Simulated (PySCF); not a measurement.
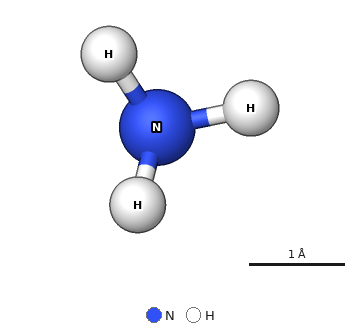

Fig. 1: The structure as given in the input (ball-and-stick view, seen at a tilt). Bond lengths as drawn: H–N 1.02 Å.

# NH$_{3}$: excited-state calculation

- system: NH$_{3}$, SMILES N
- method: TDDFT BHandHLYP/def2-SVPD, vertical, gas phase, core orbitals frozen in the response (PySCF 2.14.0)

The geometry comes from this level: PBE0-D3(BJ)/def2-SVP.

### The program's output
```
coarse grid: 2928 points
cycle   1  E = -56.4615908136  dE = -1.300e-01  |g| = 2.851e-01  |ddm| = 1.794e+00
cycle   2  E = -56.4643041025  dE = -2.713e-03  |g| = 2.760e-01  |ddm| = 8.081e-01
cycle   3  E = -56.4808220066  dE = -1.652e-02  |g| = 1.906e-02  |ddm| = 3.259e-01
cycle   4  E = -56.4809024618  dE = -8.046e-05  |g| = 2.423e-03  |ddm| = 2.047e-02
cycle   5  E = -56.4809046578  dE = -2.196e-06  |g| = 2.804e-04  |ddm| = 6.784e-03
final grid: 27112 points
cycle   6  E = -56.4830642747  dE = -3.155e-06  |g| = 1.802e-03  |ddm| = 8.000e-03
cycle   7  E = -56.4830642776  dE = -2.984e-09  |g| = 1.882e-03  |ddm| = 3.751e-03
cycle   8  E = -56.4830650287  dE = -7.511e-07  |g| = 5.501e-05  |ddm| = 1.994e-03
cycle   9  E = -56.4830650311  dE = -2.341e-09  |g| = 1.263e-05  |ddm| = 1.311e-04
cycle  10  E = -56.4830650312  dE = -9.690e-11  |g| = 2.641e-06  |ddm| = 2.212e-05
```

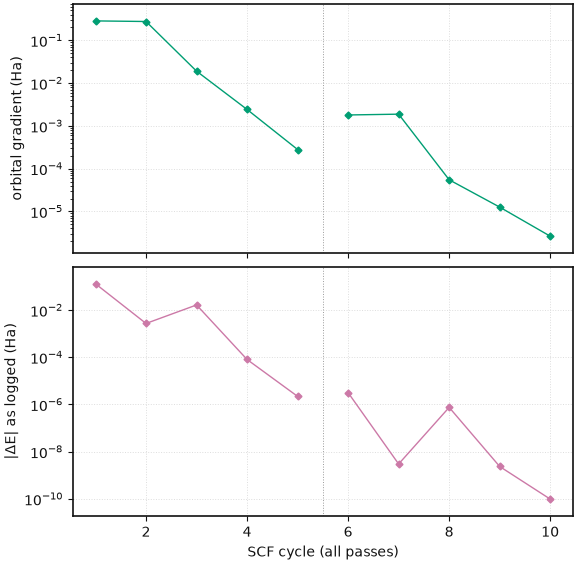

Fig. 2: Convergence of the self-consistent field: orbital gradient and size of the energy change against the SCF cycle. The dotted line marks the change from a coarse to the final integration grid. The first 5 cycles use a coarse grid, the final grid takes over at cycle 6, and the field converges after 10 cycles in all.

```
converged SCF energy = -56.4830650312

Static polarisability (au): isotropic 12.972, principal 12.946 12.948 13.021

Singlet excitations
state   eV       nm        f      main configurations
  1   7.4100    167.3   0.08266   H->L 0.99
  2   9.4822    130.8   0.02077   H->L+1 0.96
  3   9.4825    130.8   0.02076   H->L+2 0.96
  4  11.2966    109.8   0.00066   H->L+3 0.97
  5  11.2969    109.8   0.00066   H->L+4 0.97
  6  11.9448    103.8   0.00801   H->L+5 0.92
  7  12.4534     99.6   0.12576   H-1->L 0.96
  8  12.4544     99.6   0.12571   H-2->L 0.96
  9  13.0661     94.9   0.15170   H->L+6 0.92
 10  13.0663     94.9   0.15157   H->L+7 0.92

Triplet excitations (Tamm-Dancoff, eV): 6.9199 8.9415 8.9419 10.6288
Vertical ionisation energy (delta-SCF) = 10.7824 eV
```

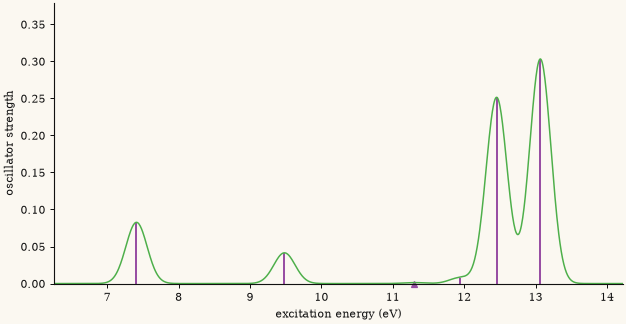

Fig. 3: Computed excitations as sticks (degenerate states added up, dark ones marked on the axis), with a Gaussian envelope of 0.35 eV full width at half maximum, scaled to the tallest. Of the 10 states the lowest lies at 7.41 eV (f = 0.083); the strongest line is at 13.07 eV, or 95 nm (f = 0.303, summed over 2 states that lie within 0.004 eV).

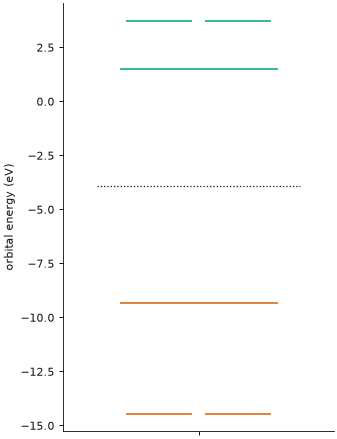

Fig. 4: Orbital energies near the frontier; the dotted line parts filled from empty levels, and levels within 0.02 eV of each other stand side by side. Highest filled −9.33 eV, lowest empty 1.48 eV, 10.81 eV apart.

The run was set up as follows.

### Input file
```
{"job": {"kind": "uv", "xc": "BHandHLYP", "basis": "def2-SVPD", "ip": true}, "charge": 0, "multiplicity": 1}
N     -0.070959     0.016208     0.279620
H     -0.784367    -0.395861    -0.321617
H      0.198734     0.885366    -0.180752
H      0.739872    -0.596143     0.192299
```

The first line tells a small driver script what to run in PySCF; the rest is the geometry in Å.

Command:
```bash
OMP_NUM_THREADS=1 python <driver script> task.json out
```

### Results in brief

| quantity | value |
| --- | --- |
| outcome | converged |
| total energy | −56.483065 hartree |
| HOMO | −9.33 eV |
| LUMO | 1.48 eV |
| dipole moment | 1.67 D |
| mean polarisability | 12.97 a.u. |
| vertical ionisation energy | 10.78 eV |
| lowest singlet excitation | 7.41 eV |
| hardware | 1 CPU thread, shared host |
| wall time | 1.1 s |
| peak memory | 0.25 GiB |

Hardware used: one thread of Arm Neoverse V1. The machine was shared with other jobs.
